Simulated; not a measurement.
**Geometry relaxation, with input and output: HfNH₄Cl₂OF (part 2 of 2)**

Continued. System: HfNH₄Cl₂OF. Method: RKS PBE-D4/def2-SVP. The input holds or restrains some coordinates. It belongs to a series of runs on one base structure; here: pulled along the bonds that form and break, towards end B.

Geometry of the input (Å):
```
Hf 0.0000  0.0000  0.0000
N  0.0000  0.0000  2.5600
H  -0.8770  -0.2713  3.0900
H  0.8770  0.2713  3.0900
F  1.8671  0.0000  -0.6593
Cl -1.1869  2.0563  -0.8392
Cl -1.1869  -2.0563  -0.8392
O  0.8885  2.0662  0.7473
H  1.6795  1.8943  1.3513
H  0.5575  1.2964  1.9994
```

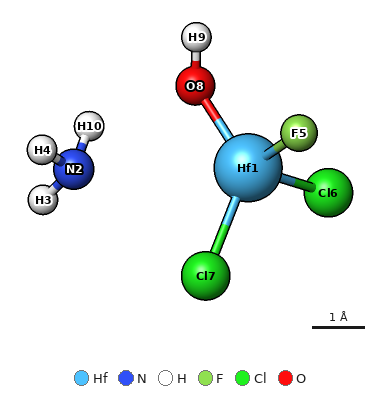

*The geometry at step 11 of the log (ball-and-stick view, seen at a tilt; atoms are numbered from 1 in the order of the input).*

Trajectory as extended XYZ (Å, eV, eV/Å), 11 of the 21 frames kept, from step=1 to step=21:
```
10
Properties=species:S:1:pos:R:3:forces:R:3 step=1 energy=-32647.17807
Hf    0.0000    0.0000    0.0000    1.1949   2.5783   0.6766
N     0.0000    0.0000    2.5600    1.5177   1.2612  -2.6744
H    -0.8770   -0.2713    3.0900    1.2643   0.9758  -0.1934
H     0.8770    0.2713    3.0900   -1.2051  -1.5248   0.3384
F     1.8671    0.0000   -0.6593   -1.8733  -0.7561   0.3671
Cl   -1.1869    2.0563   -0.8392   -0.1077  -2.0596  -0.1043
Cl   -1.1869   -2.0563   -0.8392    0.7936   1.3995   0.6506
O     0.8885    2.0662    0.7473    0.5461  -2.6808   3.5730
H     1.6795    1.8943    1.3513    0.3605   0.7236  -1.3971
H     0.5575    1.2964    1.9994   -2.4910   0.0829  -1.2364
10
Properties=species:S:1:pos:R:3:forces:R:3 step=3 energy=-32647.66936
Hf    0.0575    0.1729   -0.2838    0.0977   1.3718   2.1802
N     0.0388    0.1234    2.7516    0.6518   1.8372  -4.2063
H    -0.8595   -0.2417    3.1105    0.7619   1.0138   0.3462
H     0.9236    0.2317    3.1698    1.4349  -1.9924   2.5406
F     1.8750   -0.0232   -0.6815    0.9197  -0.9670  -0.9564
Cl   -1.2092    2.0304   -0.8640   -1.2304  -0.1850  -1.1845
Cl   -1.1644   -2.0156   -0.8249    0.7752   1.4168   0.5003
O     0.9277    2.0068    0.5697    0.8680  -1.9707   2.6019
H     1.6564    1.9065    1.3010   -1.0191   0.2438  -1.9427
H     0.3729    1.0657    2.2520   -3.2596  -0.7683   0.1208
10
Properties=species:S:1:pos:R:3:forces:R:3 step=5 energy=-32649.60093
Hf    0.1521    0.3286   -0.4719    0.3468   1.1453   1.5715
N     0.0767    0.1575    2.9026   -1.9123   1.3629  -2.9685
H    -0.8243   -0.2429    3.2297    1.0493   0.5344   0.1874
H     0.9516    0.0370    3.3201    1.5296  -1.0399   1.5311
F     1.9567   -0.1529   -0.8787    0.0505  -0.2132  -0.6877
Cl   -1.3937    2.0171   -1.1032   -0.2022  -0.3087  -0.7048
Cl   -1.0399   -1.7898   -0.7401    0.2956   0.5492   0.3529
O     0.9241    1.9003    0.5779    0.0865  -1.1657   0.7224
H     1.7081    1.8797    1.1830   -0.4237  -0.0022  -0.6393
H     0.1072    1.1223    2.4808   -0.8201  -0.8621   0.6349
10
Properties=species:S:1:pos:R:3:forces:R:3 step=7 energy=-32650.55164
Hf    0.1879    0.4445   -0.5082    0.8356   0.8840   1.2652
N     0.0603    0.0858    2.8544   -0.1101   0.9067  -1.0924
H    -0.7885   -0.1903    3.3601    0.2204  -0.0553   0.2204
H     0.9166   -0.0854    3.3968   -0.2931  -0.0594   0.1389
F     1.9138   -0.0910   -1.2007   -0.6276   0.2734  -0.1869
Cl   -1.4077    1.9148   -1.4793    0.2618  -0.2369  -0.2452
Cl   -0.9747   -1.6457   -0.5064    0.0855   0.1655   0.2538
O     0.9028    1.8630    0.7623    0.1802  -1.0195  -0.4124
H     1.7988    1.8468    1.1810   -0.6394   0.0209  -0.3091
H     0.0095    1.1144    2.6403    0.0868  -0.8794   0.3678
10
Properties=species:S:1:pos:R:3:forces:R:3 step=9 energy=-32650.86188
Hf    0.2088    0.5115   -0.5068    0.6295   0.7223   0.9194
N     0.0195    0.0167    2.8537    0.0111   0.5505  -0.1697
H    -0.8012   -0.2033    3.4379    0.0555   0.0130  -0.0889
H     0.8396   -0.2027    3.4391   -0.0630  -0.0212  -0.0585
F     1.7777    0.0552   -1.5169   -0.3674   0.0984   0.1712
Cl   -1.2579    1.8251   -1.8060    0.0943  -0.0835   0.0164
Cl   -0.9308   -1.5496   -0.1759    0.0649   0.1086   0.0093
O     0.9065    1.8439    0.8511   -0.2961  -0.8793  -0.9406
H     1.8167    1.9061    1.1947   -0.0865   0.0701  -0.0268
H     0.0399    1.0539    2.7293   -0.0423  -0.5791   0.1681
10
Properties=species:S:1:pos:R:3:forces:R:3 step=11 energy=-32650.88479
Hf    0.2266    0.5153   -0.4670    0.3448   0.7033   1.1143
N    -0.0405   -0.0381    2.8798    0.1164   0.7437   0.0237
H    -0.9064   -0.1018    3.4549    0.4741   0.0631  -0.2772
H     0.7176   -0.4677    3.4411   -0.2880   0.0686  -0.1486
F     1.7416    0.0716   -1.5317    0.0177   0.0108   0.0025
Cl   -1.2144    1.7635   -1.8416   -0.0150   0.0268  -0.0251
Cl   -0.8951   -1.5374   -0.0891    0.0002  -0.0197  -0.0367
O     0.9248    1.8506    0.8864    0.6980  -0.4724  -0.7068
H     1.8463    2.2225    0.9706   -1.0639  -0.3437  -0.1285
H     0.2184    0.9784    2.7968   -0.2842  -0.7804   0.1822
10
Properties=species:S:1:pos:R:3:forces:R:3 step=13 energy=-32650.98135
Hf    0.2677    0.4669   -0.4418    0.3894   0.7029   1.1892
N    -0.1447    0.0339    2.9024    0.3375   0.4966  -0.3924
H    -0.9401    0.1272    3.5458   -0.0272   0.0154  -0.0134
H     0.4858   -0.6613    3.3244   -0.0415   0.0001  -0.0169
F     1.7245    0.1485   -1.6285   -0.0416   0.0174   0.0174
Cl   -1.2377    1.7635   -1.7089    0.0323  -0.0024   0.0605
Cl   -0.7381   -1.6593   -0.1354    0.0721  -0.0156   0.0193
O     1.0906    1.6928    0.9509   -0.3657  -0.6714  -0.8990
H     1.7353    2.4068    0.7871   -0.0639  -0.0793  -0.0158
H     0.3756    0.9379    2.9041   -0.2913  -0.4635   0.0512
10
Properties=species:S:1:pos:R:3:forces:R:3 step=15 energy=-32651.03432
Hf    0.3017    0.4458   -0.4404    0.5125   0.6855   1.1283
N    -0.2540    0.0821    2.8890    0.6355   0.2627  -0.1012
H    -1.0284    0.3476    3.5216    0.2331  -0.0523  -0.1747
H     0.2281   -0.7286    3.3357   -0.3195   0.4724  -0.2605
F     1.6399    0.3019   -1.8008   -0.1967   0.0545   0.1880
Cl   -1.3694    1.7860   -1.4415    0.0437  -0.1294   0.0825
Cl   -0.3912   -1.8029   -0.0919    0.0874   0.0944  -0.0316
O     1.2186    1.6110    0.9466   -0.1119  -0.3661  -1.0918
H     1.8347    2.3417    0.6999   -0.3213  -0.4333   0.1562
H     0.4389    0.8722    2.8820   -0.5628  -0.5883   0.1047
10
Properties=species:S:1:pos:R:3:forces:R:3 step=17 energy=-32651.13241
Hf    0.3123    0.4487   -0.4490    0.8105   0.5383   1.2413
N    -0.3625    0.1569    2.8624    0.3041   0.3321  -0.3568
H    -1.0892    0.4926    3.5117    0.0569  -0.0293  -0.1218
H     0.0510   -0.6802    3.3018   -0.0544   0.1282  -0.1057
F     1.5142    0.4896   -1.9418   -0.2801   0.0246   0.2701
Cl   -1.5543    1.7047   -1.1995    0.1028  -0.1230   0.1082
Cl   -0.0553   -1.8753   -0.0977    0.0494   0.1801  -0.0609
O     1.3892    1.4658    0.9425   -0.7055  -0.6299  -1.0875
H     2.0289    2.1716    0.7324    0.0135  -0.0687   0.0139
H     0.3845    0.8825    2.8376   -0.2972  -0.3524   0.0992
10
Properties=species:S:1:pos:R:3:forces:R:3 step=19 energy=-32651.18464
Hf    0.3485    0.4588   -0.4598    0.5682   0.4293   1.3521
N    -0.4241    0.2153    2.8309    0.5155   0.3064  -0.1793
H    -1.1552    0.7082    3.3803    0.3771  -0.2110  -0.2401
H    -0.1726   -0.6435    3.3581   -0.1480   0.3688  -0.2272
F     1.4010    0.6794   -2.0454   -0.2105   0.0141   0.2525
Cl   -1.7317    1.5216   -0.9075    0.2183  -0.0902   0.0444
Cl    0.2215   -1.8967   -0.1812    0.0332   0.1847  -0.0495
O     1.4619    1.4057    0.9442   -0.3018  -0.2888  -1.1629
H     2.2354    1.9861    0.7627   -0.3493  -0.2888   0.0830
H     0.4342    0.8219    2.8179   -0.7029  -0.4245   0.1270
10
Properties=species:S:1:pos:R:3:forces:R:3 step=21 energy=-32651.21785
Hf    0.3626    0.4337   -0.4506    0.5915   0.5576   1.5715
N    -0.4618    0.2529    2.8296    0.5769   0.3069  -0.6795
H    -1.1669    0.8138    3.3216    0.0006  -0.0051  -0.0048
H    -0.2790   -0.5826    3.3970   -0.0016  -0.0028   0.0152
F     1.3001    0.8074   -2.0652   -0.0052  -0.0005   0.0033
Cl   -1.7609    1.4214   -0.7602   -0.0113   0.0069  -0.0020
Cl    0.3826   -1.9239   -0.2869    0.0026  -0.0064  -0.0113
O     1.5066    1.3545    0.9451   -0.6760  -0.5661  -1.0374
H     2.3154    1.8687    0.7726    0.0074   0.0034   0.0027
H     0.4200    0.8109    2.7973   -0.4849  -0.2939   0.1422
```

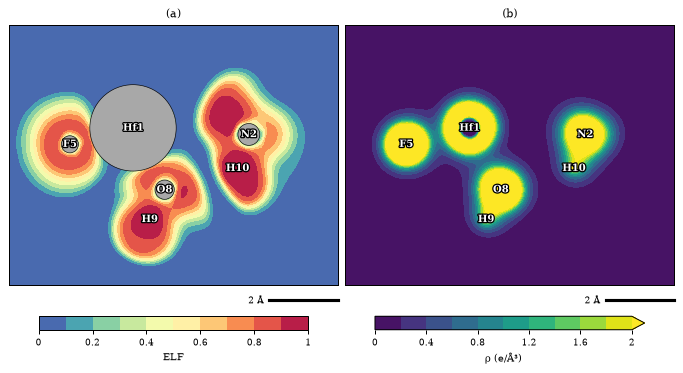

*(a) ELF; (b) electron density on the plane of atoms F5, Hf1 and O8. Grey discs, where drawn, cover atomic cores.*

The section cuts through Hf, N, F, O and H sites. Hf1···N2 (3.39 Å): ρ is about 0.05 e/Å³ halfway; the ELF is only about 0 between them.

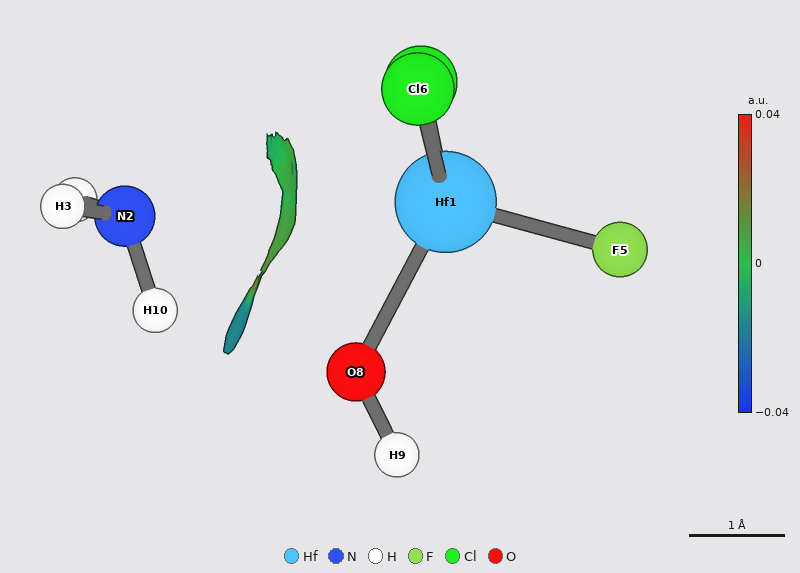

*Non-covalent interaction (NCI) plot: the surface where the reduced density gradient is 0.4, for densities under 0.05 a.u., coloured by sign(λ₂)ρ; seen face on.*

H10···O8 (2.2 Å): a hydrogen bond (blue, attractive); between Hf1 on one side and N2 on the other: a weak, van der Waals-like contact (green).

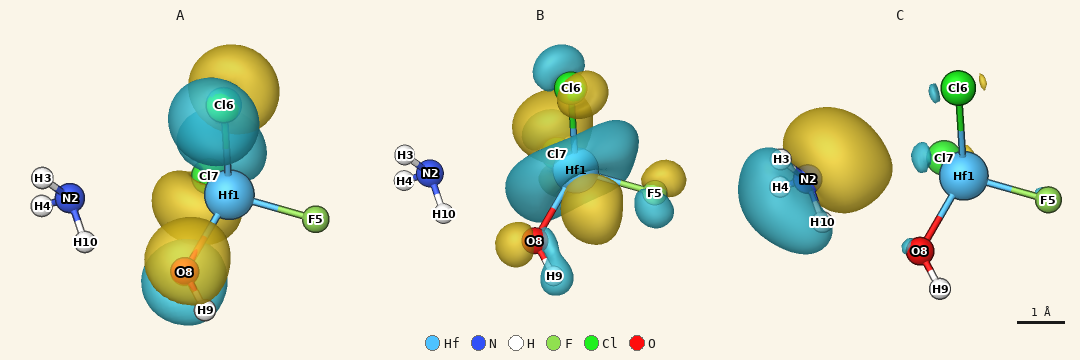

*Three frontier orbitals at ±0.1 Å⁻³ᐟ² (yellow and cyan are the two phases).*

A is the HOMO−1 (−7.55 eV). C is the HOMO (−6.40 eV). B is the LUMO (−1.91 eV). By Hirshfeld shares it lies mainly on Hf1 (70 %). The HOMO–LUMO gap is 4.49 eV between the orbital energies.

Key numbers:

| quantity | value |
| --- | --- |
| outcome | converged under the restraints of the input |
| total energy | −32651.2179 eV |
| mean-field energy | −32650.9994 eV |
| largest force (length of the vector) at the end, held atoms and coordinates included | 1.769 eV/Å |
| wall time | 49 s (CPU time 3.1 min) |
| peak memory | 0.2 GiB |

Hardware: 4 threads of Arm Neoverse V2. The host was shared with other jobs. The program was a development build.
